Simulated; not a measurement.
**What other settings do to the phonons of HgO (model cell, started as CsCl type)**

Which inputs matter for the phonons of HgO (model cell, started as CsCl type), and which break the run?

Main program and level: unnamed code; DFT PBEsol, scalar-relativistic, plane waves, PAW.

The structure was built from a prototype and need not be the compound's stable phase.

**1. The structure**

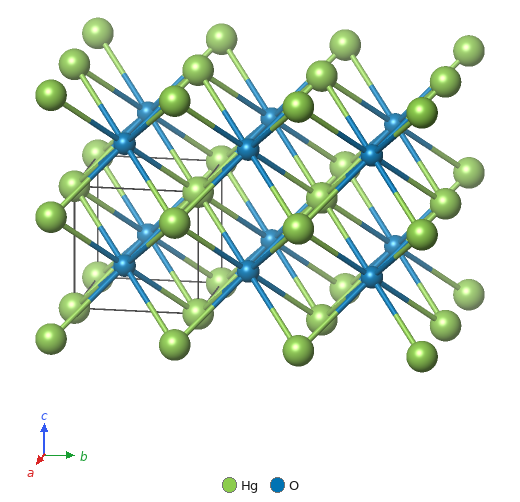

Start, viewed slightly off an axis; mercury green, oxygen blue. 2×3×2 cells are drawn. Some periodic images of atoms are drawn too.

**2. Zone-centre response**

The cell comes from relaxations at this level that are not shown. The zone centre comes first: it holds the modes that light can see, as far as symmetry allows. No field response is asked, since the mesh shows no gap.

input.yaml

```yaml
crystal:
  lattice:
    - [2.9628821257, 0.0, 0.0]
    - [0.0, 2.9628821257, 0.0]
    - [0.0, 0.0, 2.9628821257]
  atoms:
    - { symbol: Hg, position: [0.0, 0.0, 0.0] }
    - { symbol: O, position: [0.5, 0.5, 0.5] }
kpoints:
  mp_grid: { grid: [12, 12, 12] }
hamiltonian:
  xc: pbesol
scf:
  occupations: { method: methfessel_paxton, width: 0.15 }
output:
  eigenvalues: true
phonons:
  method: dfpt
```

On the command line:

```sh
$ dft run input.yaml --threads 4 --pin off --max-ram 7168MiB --backend cpu --events-out ev --progress --plain --runs-dir out
```

Numbers of over 12 decimals in the logs are rounded to 6 here.

Output:

```text
Engine: dft, x86_64-unknown-linux-gnu
Pseudopotentials: kind: paw
Pseudopotential: Hg, paw, valence charge 20, recommended cutoff 420 eV (normal), Hg.paw
Pseudopotential: O, paw, valence charge 6, recommended cutoff 420 eV (normal), O.paw
Functional definition: PBEsol
  exchange = pbesol_x
  correlation = pbesol_c
Crystal: 2 atoms, lattice volume = 26.010 Å³
Basis set: ecut = 420 eV, 485 PW (Γ), exchange–correlation on 40×40×40 points (8 copies of the dense FFT grid, shifted against one another)
Bands: 17, of which v1, the nominal top of the filled ones, is band 13 counted from 1 (12 counted from 0)
Symmetry: 48 space group operations
k-points: 196 of 1728 (irreducible under 8 space group operations, time reversal used)
Non-local potential: Hg, projectors of the file, l = 0: 3, l = 1: 2, l = 2: 2, l = 3: 1
Non-local potential: O, projectors of the file, l = 0: 2, l = 1: 2, l = 2: 1
PAW form: soft (Blöchl's): semilocal exchange-correlation on the pseudo side does not see the compensation charge
PAW frozen core: Hg, regenerated for the run's functional, and the local potential with it (the file was generated under x = pbe(κ = 0.804, μ = 0.219515), c = pbe(β = 0.066725))
PAW frozen core: O, regenerated for the run's functional, and the local potential with it (the file was generated under x = pbe(κ = 0.804, μ = 0.219515), c = pbe(β = 0.066725))
PAW one-centre angular grid: Hg, 590 points (default); XC on 64 Gauss nodes
PAW one-centre angular grid: O, 110 points (default); XC on 64 Gauss nodes
Initial density: superposition of atomic densities (neutral atoms: chi_scale 0, normalization atom), corrected by the library's trained network
Initial wavefunctions: pseudopotential atomic-orbital guess
Functional: x = pbesol(κ = 0.804, μ = 0.123457), c = pbesol(β = 0.046)
SCF iter   1: F=—  HF=-14226.157588 eV  |F-HF|=—  |Δ(HF+E_count)|=         —  Δρ=8.76e-3  dr2=1.43e-2  ethr=1.77e-3  ⟨swp⟩=4.5  Hψ=13982  notcnv=0
preconditioner: auto → none  [metal: Δε(μ)=0.036 eV  Ē_g=14.473 eV  σ=0.150 eV  W_gap=0.20  n_scr=6 (ndim 8)  ℏωp=30.9 eV  f_vac=0.000  D(μ)=0.70/eV (n_scr^D=6)  sad-step TF]
SCF iter   2: F=—  HF=-14226.155223 eV  |F-HF|=—  |Δ(HF+E_count)|=   2.36e-3  S|Δr|=    0.00e0  Δρ=4.90e-3  dr2=4.87e-3  ethr=5.49e-5  ⟨swp⟩=1.0  Hψ=4900  notcnv=0
SCF iter   3: F=—  HF=-14226.153957 eV  |F-HF|=—  |Δ(HF+E_count)|=   1.27e-3  S|Δr|=    0.00e0  Δρ=4.22e-4  dr2=2.44e-5  ethr=1.87e-5  ⟨swp⟩=2.0  Hψ=5104  notcnv=0
SCF iter   4: F=—  HF=-14226.153954 eV  |F-HF|=—  |Δ(HF+E_count)|=   2.98e-6  S|Δr|=    0.00e0  Δρ=1.69e-4  dr2=6.01e-6  ethr=9.38e-8  ⟨swp⟩=2.2  Hψ=5284  notcnv=0
SCF iter   5: F=—  HF=-14226.153965 eV  |F-HF|=—  |Δ(HF+E_count)|=   1.12e-5  S|Δr|=    0.00e0  Δρ=1.74e-5  dr2=5.21e-8  ethr=2.31e-8  ⟨swp⟩=2.2  Hψ=5233  notcnv=0
SCF iter   6: F=—  HF=-14226.153958 eV  |F-HF|=—  |Δ(HF+E_count)|=   6.59e-6  S|Δr|=    0.00e0  Δρ=2.25e-6  dr2=7.17e-10  ethr=2.00e-10  ⟨swp⟩=2.0  Hψ=5107  notcnv=0
SCF iter   7: F=-14226.153958 eV  HF=-14226.153958 eV  |F-HF|=1.82e-12  |Δ(HF+E_count)|=  1.02e-10  S|Δr|=    0.00e0  Δρ=1.15e-7  dr2=1.91e-12  ethr=1.00e-12  ⟨swp⟩=4.0  Hψ=15501  notcnv=0
the search or the solves at the SCF's close seem to have found levels that the self-consistency loop had missed (the run counts 3). By its estimate they hold under 1e-12 electrons; where the run keeps them, the occupations were computed again with them
SCF 1 converged in 7 iterations: F = -14226.153958 eV  dr2 = 1.91e-12
  greatest PAW one-centre occupation: 1.000 electrons in one spin orbital (limit 2), on the Hg atom at site 0 (counted from 0), in its partial waves of l = 0
DFPT response loops at Γ: preconditioner auto → Kerker (q_TF=auto, 2.728 Å⁻¹) (partly filled bands, converged f_vac=0.000); β = 1.00, the filter's whole step (`scf.mixing.beta` (0.50) is not read by the response loops under this deck's `scf.mixing.preconditioner`; to damp them name `kerker` or `kerker_dos`, under which they read `scf.mixing.beta`, and type it under 1.00, their step now; both keys bind the ground state too); Broyden in place of MSR1
SCF converged after 7 iterations
Stability not checked: this state was not tested for a lower state beside it, because cold or Methfessel-Paxton smearing, or corrected tetrahedra, fill the levels in a way that the test cannot read (fill_not_monotonic; see scf.lower_state_search)
Free energy (F): -14226.153958 eV
Harris-Foulkes:  -14226.153958 eV  (|F-HF|=1.82e-12)
Internal energy: -14226.155674 eV  (E = F + TS)
E sigma→0 (E₀):  -14226.154387 eV
Entropy (-TS):   0.001716 eV (0.858 meV/atom)
Fermi energy:    14.775354 eV
--- Per-component energies (eV) ---
  E_band       = -319.971669
  E_kinetic    = 773.878031
  E_local      = -2432.663957  (includes V_loc(G=0)·N_el)
  E_nonlocal   = 127.475036
  E_hartree    = 1020.433063
  E_xc         = -290.052793
  E_vxc        = -352.943113  (∫ρ·V_xc dr)
  E_paw        = -9951.833867  (= ΣΔE_a)
  E_vpaw       = -476.586928  (= ΣTr[D̂ρ^β])
  E_aug_tail   = 0.003117  (compensation charges beyond the density's cutoff)
  E_ewald      = -3473.758242
  E_core_change = 0.363939  (= ΣΔE_core)
  E_smearing   = 0.001716  (= −TS)
  E_closure    = 0.000000  (closes the sum)
  Σ components = -14226.153958   (vs F -14226.153958, Δ=0.00e0)
--- Band table (eV; the first three rows and the last of 196) ---
  k-point 0: bands = [... 9 lower, 10.0030, 11.3613, 13.4017, 13.4017, 13.4017, 29.9959, 29.9959, 30.0337]
  k-point 1: bands = [... 9 lower, 10.0083, 11.0237, 13.5222, 13.5222, 13.7917, 28.3634, 29.8594, 29.9881]
  k-point 2: bands = [... 9 lower, 10.0228, 10.5238, 13.8244, 13.8244, 14.5536, 26.4578, 29.4937, 29.8278]
  k-point 195: bands = [... 9 lower, 10.6810, 14.5765, 14.5765, 14.5765, 20.0813, 20.0813, 20.0813, 20.8682]
--- Phonons (Γ-DFPT): 2 representative perturbations + reference, on 196 of 1728 k-points (Σ response iterations 6) ---
  k mesh reduced under 8 symmetry operations, with k and −k counted as one. Each operation leaves every solved perturbation unchanged. A smaller set is not used because it would not reduce the number of displacements times k-points to solve
  ASR residual: 5.899e-5 → 0.000e0 eV/Å²; symmetrization residual: 1.584e-6 eV/Å²
  ASR residual per site (eV/Å²): 5.90e-5 3.20e-5
  Γ frequencies (cm⁻¹): 0.00 0.00 0.00 84.46 84.46 84.46
  non-analytic LO–TO correction: not included (Born effective charges unavailable; polar crystals: no LO–TO splitting at Γ)
```

It took 3.5 s on 4 threads of Intel Xeon 6975P-C (Granite Rapids), shared host; peak memory 0.57 GiB.

This step gave:

```yaml
volume_per_atom: 13.01 Å³
gap_on_the_k_mesh: 0 eV
sum_rule_residual_before_enforcement: 5.90e-5 eV/Å²
point_group: m-3m
highest_optical_mode_at_the_zone_centre_no_lo_to_term: 84.46 cm⁻¹
lowest_optical_zone_centre_mode: 84.46 cm⁻¹
```

Patterns of degenerate modes are one choice out of their space. The modes at Γ (shares of kinetic energy by element, %):

| mode | frequency (cm⁻¹) | symmetry | Hg % | O % |
| --- | --- | --- | --- | --- |
| 1 | 0.0 | acoustic | 93 | 7 |
| 2 | 0.0 | acoustic | 93 | 7 |
| 3 | 0.0 | acoustic | 93 | 7 |
| 4 | 84.5 | T1u | 7 | 93 |
| 5 | 84.5 | T1u | 7 | 93 |
| 6 | 84.5 | T1u | 7 | 93 |

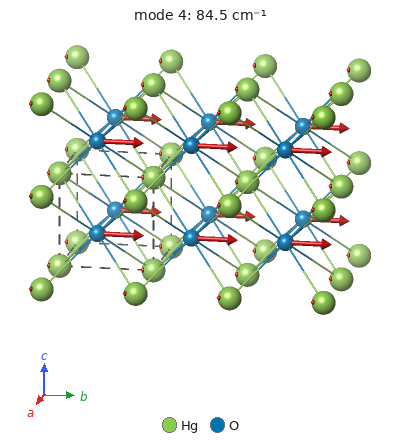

Displacement patterns of mode 4 at Γ; arrows are exaggerated. 2×3×2 cells are drawn. Some periodic images of atoms are drawn too.

Before it was imposed, the acoustic sum rule was missed by 5.9e-5 eV/Å². Small misses are needed for a sound result but don't prove that mesh and cutoff are converged. The lowest optical mode is real, 84.5 cm⁻¹.

**3. Response at finite wavevector**

Stability and thermal properties need the whole zone. Linear response on a 4×4×4 q mesh gives force constants as far as a supercell of that size would.

input.yaml: that of step 2 with these lines changed.

```diff
@@ -18 +18,8 @@
   method: dfpt
+  qmesh: [4, 4, 4]
+  temperatures: { t_max: 1000, t_step: 50 }
+  qpath:
+    path:
+      - [[0.0, 0.0, 0.0], [0.0, 0.5, 0.0], [0.5, 0.5, 0.0], [0.0, 0.0, 0.0], [0.5, 0.5, 0.5], [0.0, 0.5, 0.0]]
+      - [[0.5, 0.5, 0.5], [0.5, 0.5, 0.0]]
+    npoints: 10
```

Output:

```text
[...]
Crystal: 2 atoms, lattice volume = 26.010 Å³
Basis set: ecut = 420 eV, 485 PW (Γ), exchange–correlation on 40×40×40 points (8 copies of the dense FFT grid, shifted against one another)
Bands: 17, of which v1, the nominal top of the filled ones, is band 13 counted from 1 (12 counted from 0)
Symmetry: 48 space group operations
k-points: 84 of 1728
[...]
SCF iter   1: F=—  HF=-14226.157588 eV  |F-HF|=—  |Δ(HF+E_count)|=         —  Δρ=8.76e-3  dr2=1.43e-2  ethr=1.77e-3  ⟨swp⟩=4.4  Hψ=5991  notcnv=0
[...]
SCF iter   7: F=-14226.153958 eV  HF=-14226.153958 eV  |F-HF|=7.28e-12  |Δ(HF+E_count)|=  9.09e-11  S|Δr|=    0.00e0  Δρ=1.14e-7  dr2=1.87e-12  ethr=1.00e-12  ⟨swp⟩=4.0  Hψ=6642  notcnv=0
[...]
SCF 1 converged in 7 iterations: F = -14226.153958 eV  dr2 = 1.87e-12
[...]
iter 1 solved again at ethr=1.46e-8 eV; its pass at ethr=3.10e-3 eV (dr2=3.81e-6 eV) is discarded
SCF iter   1: F=—  HF=-14226.153956 eV  |F-HF|=—  |Δ(HF+E_count)|=         —  Δρ=1.88e-7  dr2=6.43e-12  ethr=1.46e-8  ⟨swp⟩=3.0  Hψ=10024  notcnv=0
eigensolver tolerance schedule: the retry pair's looser diagonalisation over-reported the residual by 592216.26 of it (diagonalisation noise at an unbounded share of the residual, at the tolerance the schedule requests for it); recorded, not acted on — ethr = c·dr2/N_el stays at c = 1.0e-1
[...]
SCF iter   2: F=—  HF=-14226.153958 eV  |F-HF|=—  |Δ(HF+E_count)|=   2.39e-6  S|Δr|=    0.00e0  Δρ=6.93e-8  dr2=3.80e-13  ethr=1.00e-12  ⟨swp⟩=5.9  Hψ=5928  notcnv=0
SCF iter   3: F=-14226.153958 eV  HF=-14226.153958 eV  |F-HF|=5.46e-12  |Δ(HF+E_count)|=  1.09e-11  S|Δr|=    0.00e0  Δρ=3.23e-8  dr2=6.78e-14  ethr=1.00e-12  ⟨swp⟩=1.0  Hψ=3193  notcnv=0
SCF 2 converged in 3 iterations: F = -14226.153958 eV  dr2 = 6.78e-14
phonons: the bands overlap, so this run is a metal and interpolates without the dipole-dipole term. If the crystal is really an insulator or semiconductor, its LO-TO splitting is missing
NSCF: frozen V_eff on 84 k-points
[...]
DFPT response loops at q = (0, 0, 0) (fractional): preconditioner auto → Kerker (q_TF=auto, 2.728 Å⁻¹) (partly filled bands, converged f_vac=0.000); β = 1.00, the filter's whole step (`scf.mixing.beta` (0.50) is not read by the response loops under this deck's `scf.mixing.preconditioner`; to damp them name `kerker` or `kerker_dos`, under which they read `scf.mixing.beta`, and type it under 1.00, their step now; both keys bind the ground state too); Broyden in place of MSR1
[...]
SCF converged after 7 iterations
[...]
Free energy (F): -14226.153958 eV
[...]
Internal energy: -14226.155674 eV  (E = F + TS)
E sigma→0 (E₀):  -14226.154387 eV
Entropy (-TS):   0.001716 eV (0.858 meV/atom)
Fermi energy:    14.775354 eV
[...]
--- Band table (eV; the first three rows and the last of 84) ---
  k-point 0: bands = [... 9 lower, 10.0030, 11.3613, 13.4017, 13.4017, 13.4017, 29.9959, 29.9959, 30.0337]
  k-point 1: bands = [... 9 lower, 10.0083, 11.0237, 13.5222, 13.5222, 13.7917, 28.3634, 29.8594, 29.9881]
  k-point 2: bands = [... 9 lower, 10.0228, 10.5238, 13.8244, 13.8244, 14.5536, 26.4578, 29.4937, 29.8278]
  k-point 83: bands = [... 9 lower, 10.6810, 14.5765, 14.5765, 14.5765, 20.0813, 20.0813, 20.0813, 20.8682]
--- Phonons (Γ-DFPT): 2 representative perturbations + reference (Σ response iterations 6) ---
  ASR residual: 6.352e-5 → 0.000e0 eV/Å²; symmetrization residual: 2.646e-6 eV/Å²
  ASR residual per site (eV/Å²): 6.35e-5 2.86e-5
  Γ frequencies (cm⁻¹): 0.00 0.00 0.00 84.46 84.46 84.46
--- Phonons (arbitrary-q DFPT): 10 irreducible q on the 4×4×4 mesh ---
  q = [0.0000, 0.0000, 0.0000] (star 1, of the zone-centre solve; hermiticity 1.36e-5, symmetrization 3.76e-11): -0.00 0.00 0.00 84.46 84.46 84.46
  q = [0.0000, 0.0000, 0.2500] (star 6, 4 solved perturbations in 1848 linear systems a pass and spin channel, the states on 588 of 1728 k-point pairs; hermiticity 5.00e-7, symmetrization 1.16e-13): -145.84 -145.84 8.60 8.60 99.92 309.34
[...]
q = [0.0000, 0.2500, -0.5000] (star 12, 6 solved perturbations on 588 of 1728 k-point pairs; hermiticity 4.81e-7, symmetrization 4.10e-8): -240.39 -43.02 70.82 118.18 188.82 342.12
[...]
sum rule: each row above includes the acoustic sum rule's correction from the zone centre's row sums; it moved no ω² by more than (0.70 cm⁻¹)²
  mesh force constants: q→R imaginary residual 2.07e-18; ASR residual 6.352e-5 → 0.000e0 eV/Å²; symmetrization residual 3.553e-15 eV/Å²
  interpolated dispersion: 62 rows × 6 modes
  density of states and harmonic sums: on the 24×24×24 q-mesh, interpolated from the force constants of a 4×4×4 supercell (no non-analytic term)
  largest difference from the sums on the solved wave vectors: F 3.68e-2 eV, S 4.30e-5 and C_V 1.57e-5 eV/K
  zero-point energy: 0.041749 eV/cell   skipped modes (ω ≤ 0): 675, of them read as no rigid motion or as one in doubt: 672 (1.474e0 modes/cell left out, lowest -241.38 cm⁻¹)   left out of the sums: 2.46e-1 of the cell's modes: C_V's classical limit lies that fraction below 3 k_B per atom; for a crystal, a wire or a layer, F and S can be off by more, and a phonons.interpolated_qmesh denser along its periods is the remedy for the sampling
```

The job ended after 95 s (4 threads; peak memory 1.3 GiB).

Numbers from this step:

```yaml
sum_rule_residual_before_enforcement: 6.35e-5 eV/Å²
lowest_frequency_on_the_path: -241.4 cm⁻¹
highest_frequency_on_the_path_or_at_a_solved_wavevector: 371.1 cm⁻¹
lowest_mode_on_the_q_mesh_acoustic_modes_at_gamma_apart: -240.4 cm⁻¹
```

Frequencies (cm⁻¹) solved at each irreducible wavevector; negative means imaginary. Frequencies by wavevector, by row:

| q in reciprocal lattice units | star | mode 1 | mode 2 | mode 3 | mode 4 | mode 5 | mode 6 |
| --- | --- | --- | --- | --- | --- | --- | --- |
| 0 0 0 | 1 | 0 | 0 | 0 | 84.5 | 84.5 | 84.5 |
| 0 0 0.25 | 6 | -145.8 | -145.8 | 8.6 | 8.6 | 99.9 | 309.3 |
| 0 0 -0.5 | 3 | -232.4 | -232.4 | -20.9 | -20.9 | 140 | 371.1 |
| 0 0.25 0.25 | 12 | -196.5 | -29.9 | 70.6 | 94.9 | 230.1 | 282.2 |
| 0 0.25 -0.5 | 12 | -240.4 | -43 | 70.8 | 118.2 | 188.8 | 342.1 |
| 0 -0.5 -0.5 | 3 | -240.4 | -56 | 97.4 | 97.4 | 304.7 | 304.7 |
| 0.25 0.25 0.25 | 8 | 66.8 | 66.8 | 87 | 157.1 | 157.1 | 267 |
| 0.25 0.25 -0.5 | 12 | -88.7 | 63 | 67.3 | 106.3 | 172.7 | 310.9 |
| 0.25 -0.5 -0.5 | 6 | -116.2 | 59.1 | 97.3 | 97.3 | 260.4 | 260.4 |
| -0.5 -0.5 -0.5 | 1 | 98 | 98 | 98 | 190.9 | 190.9 | 190.9 |

Symmetry leaves 10 wavevectors to solve. The lowest mode among them, the acoustic zeros apart, lies at q = (0, -0.5, -0.5) and is imaginary, 240.4i cm⁻¹, so the energy falls along it.

**4. Test: finite displacements in the unit cell alone**

The change under test: finite displacements in the unit cell alone. Against the base run the input also has a cap on SCF iterations.

input.yaml, the sections that differ from step 3:

```yaml
scf:
  occupations: { method: methfessel_paxton, width: 0.15 }
  max_iter: 60
phonons:
  method: fd
# crystal, kpoints, hamiltonian, output: as in step 3
```

Output:

```text
Error: invalid value for `phonons.supercell`: required by the finite-displacement method on a deck with neither qmesh nor qpoints — the diagonal repeat sets the real-space truncation of the force constants; set supercell: [n1, n2, n3], or qmesh: [n1, n2, n3] to solve the wavevectors of that mesh each in its own smallest supercell, or method: dfpt for the supercell-free response
```

Run time: 0.02 s. Hardware: 4 threads; peak memory 0.042 GiB.

The program refused the input before any cycle.

The program's message: “Error: invalid value for `phonons.supercell`: required by the finite-displacement method on a deck with neither qmesh nor qpoints — the diagonal repeat sets the real-space truncation of the force cons …”

The fault put into the input: finite displacements without a supercell.

**5. Test: SCF threshold 1e-07 eV**

The change under test: SCF threshold 1e-07 eV. Left out, the threshold of a response run is 1e-10 eV or tighter, since second derivatives need a tighter ground state than energies do; the typed value is looser. Against the base run the input also has a 2×2×2 q mesh.

input.yaml, the sections that differ from step 4:

```yaml
scf:
  occupations: { method: methfessel_paxton, width: 0.15 }
  convergence: { dr2_threshold: 1.0e-07 }
phonons:
  method: dfpt
  qmesh: [2, 2, 2]
  temperatures: { t_max: 1000, t_step: 50 }
  qpath:
    path:
      - [[0.0, 0.0, 0.0], [0.0, 0.5, 0.0], [0.5, 0.5, 0.0], [0.0, 0.0, 0.0], [0.5, 0.5, 0.5], [0.0, 0.5, 0.0]]
      - [[0.5, 0.5, 0.5], [0.5, 0.5, 0.0]]
    npoints: 10
# crystal, kpoints, hamiltonian, output: as in step 4
```

Output:

```text
[...]
Crystal: 2 atoms, lattice volume = 26.010 Å³
Basis set: ecut = 420 eV, 485 PW (Γ), exchange–correlation on 40×40×40 points (8 copies of the dense FFT grid, shifted against one another)
Bands: 17, of which v1, the nominal top of the filled ones, is band 13 counted from 1 (12 counted from 0)
Symmetry: 48 space group operations
k-points: 84 of 1728
[...]
SCF iter   1: F=—  HF=-14226.157588 eV  |F-HF|=—  |Δ(HF+E_count)|=         —  Δρ=8.76e-3  dr2=1.43e-2  ethr=1.77e-3  ⟨swp⟩=4.4  Hψ=5991  notcnv=0
[...]
SCF iter   5: F=-14226.153958 eV  HF=-14226.153958 eV  |F-HF|=3.87e-8  |Δ(HF+E_count)|=   1.51e-6  S|Δr|=    0.00e0  Δρ=1.74e-5  dr2=5.22e-8  ethr=3.85e-10  ⟨swp⟩=6.6  Hψ=9497  notcnv=0
SCF 1 converged in 5 iterations: F = -14226.153958 eV  dr2 = 5.22e-8
[...]
SCF iter   2: F=-14226.153958 eV  HF=-14226.153958 eV  |F-HF|=3.23e-9  |Δ(HF+E_count)|=   6.86e-9  S|Δr|=    0.00e0  Δρ=6.61e-6  dr2=6.40e-9  ethr=2.03e-10  ⟨swp⟩=4.0  Hψ=4119  notcnv=0
SCF 2 converged in 2 iterations: F = -14226.153958 eV  dr2 = 6.40e-9
[...]
SCF converged after 5 iterations
[...]
Free energy (F): -14226.153958 eV
[...]
Internal energy: -14226.155674 eV  (E = F + TS)
E sigma→0 (E₀):  -14226.154387 eV
Entropy (-TS):   0.001715 eV (0.858 meV/atom)
Fermi energy:    14.775545 eV
[...]
--- Band table (eV; the first three rows and the last of 84) ---
  k-point 0: bands = [... 9 lower, 10.0029, 11.3613, 13.4019, 13.4019, 13.4019, 29.9960, 29.9960, 30.0338]
  k-point 1: bands = [... 9 lower, 10.0082, 11.0237, 13.5224, 13.5224, 13.7918, 28.3634, 29.8594, 29.9881]
  k-point 2: bands = [... 9 lower, 10.0228, 10.5239, 13.8246, 13.8246, 14.5538, 26.4579, 29.4937, 29.8278]
  k-point 83: bands = [... 9 lower, 10.6809, 14.5766, 14.5766, 14.5766, 20.0813, 20.0813, 20.0813, 20.8681]
[...]
ASR residual: 1.359e-2 → 0.000e0 eV/Å²; symmetrization residual: 1.167e-7 eV/Å²
  ASR residual per site (eV/Å²): 8.93e-3 1.36e-2
  Γ frequencies (cm⁻¹): 0.00 0.00 0.00 84.48 84.48 84.48
--- Phonons (arbitrary-q DFPT): 4 irreducible q on the 2×2×2 mesh ---
[...]
interpolated dispersion: 62 rows × 6 modes
[...]
```

Run time: 21 s. Hardware: 4 threads; peak memory 0.77 GiB; 76 s of CPU time.

This step gave:

| Property | Result |
| --- | --- |
| sum-rule residual before enforcement | 0.01359 eV/Å² |
| lowest frequency on the path | -240.4 cm⁻¹ |
| highest optical mode at the zone centre (no LO-TO term) | 84.48 cm⁻¹ |
| lowest optical zone-centre mode | 84.48 cm⁻¹ |

(Continued in part 2 of 2.)

[Logs are printed without paths, hosts, clocks, repeated set-up lines and the standing remarks that a program may print on its own settings, such as how far it seeks lower states.]

[Hosts, paths, dates, database ids (printed as entryN), source tags and the programs' standing remarks are cut or masked in the printed files.]
